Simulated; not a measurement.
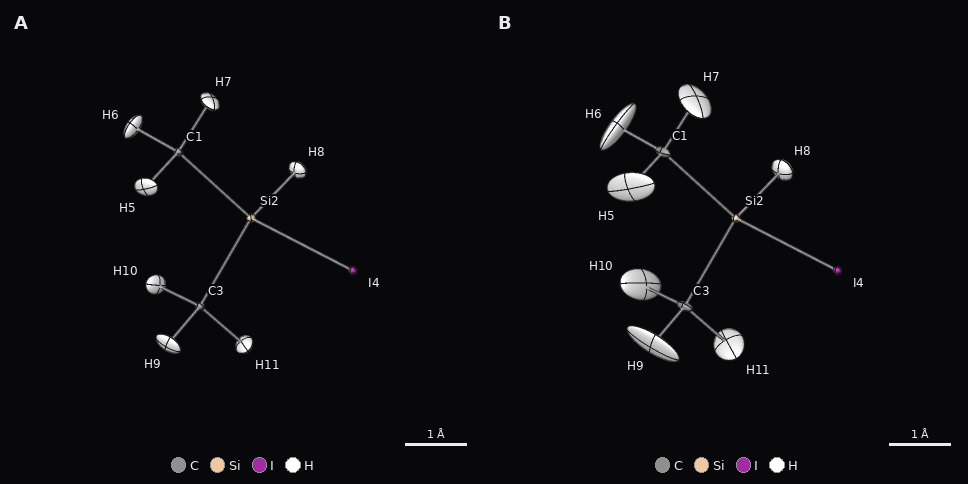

Displacement ellipsoids at the 50 % level, scaled by 0.7, from the internal vibrations of the free molecule (harmonic, no overall translation or rotation; no half-axis is drawn under 0.075 Å). Vibrations computed with RKS PBE0-D4/def2-TZVP, core potentials on I. One panel is for 0 K (zero-point motion alone), the other for 600 K.

> Which panel is for 600 K?

B.

> How much does the mean-square displacement of H9 grow, and why?

U_eq goes from 0.0260 to 0.0950 Å², a factor of 3.7. Modes below kT (417 cm⁻¹ at 600 K) grow about in proportion to T, and the lowest lies at 154 cm⁻¹; the mean-square amplitude of a mode is its zero-point value times coth(ħω/2kT), which comes close to 1 only above about 3kT.

Timing: a run of the PBE0-D4/def2-TZVP vibrational analysis behind this (11 atoms in its input) took 2.9 min of wall time on 4 threads of Arm Neoverse V2. The host was shared, so the time is rough. The program was a development build.
